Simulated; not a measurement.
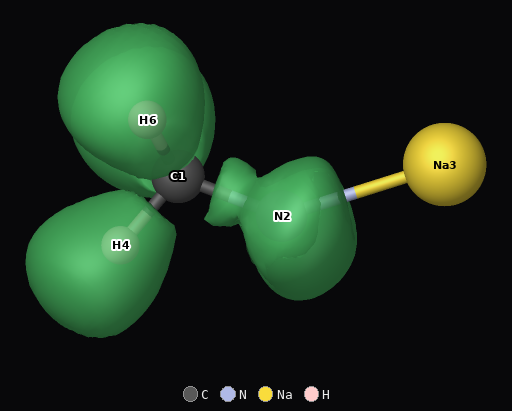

The picture shows: CH3NNa (charge −1). Isosurface of the ELF at 0.75 (green), seen across its widest extent. Core shells and regions of very low density are left out.

Geometry: PBE0-D4/def2-TZVPD; the highest occupied orbital lies above zero, a sign that basis and functional describe the outermost electron poorly.

All numbers below come from RKS PBE0-D4/def2-TZVPPD.

```xyz
6

C    -0.3148    0.3767   -0.2337
N     0.0736   -0.8515    0.2949
Na    1.7424   -1.8225    1.2111
H    -1.3744    0.2905   -0.5941
H     0.2301    0.7509   -1.1413
H    -0.3568    1.2560    0.4632
```

Q: What do the ELF domains correspond to?

A: At this value the surface marks out three regions around hydrogen nuclei and one region on N in which the atom's valence shell and bonds are merged.

Values along some short contacts:
C–N (1.39 Å): the ELF peaks at about 0.90 between the atoms (localised, covalent bonding). Na–N (2.14 Å): the ELF peaks at about 0.85 in the valence shell of N, 0.7 Å from its nucleus, and is about 0.15 at the midpoint: a closed-shell, largely ionic contact.

The PBE0-D4/def2-TZVPPD run behind this (6 atoms in its input) took 3.8 s on 2 threads of Arm Neoverse V1. Launch command: `dft run in.yaml --threads 2 --pin off --events-out ev --progress --plain --max-ram 4352MiB`. The host was shared, so the time is rough. The program was a development build.
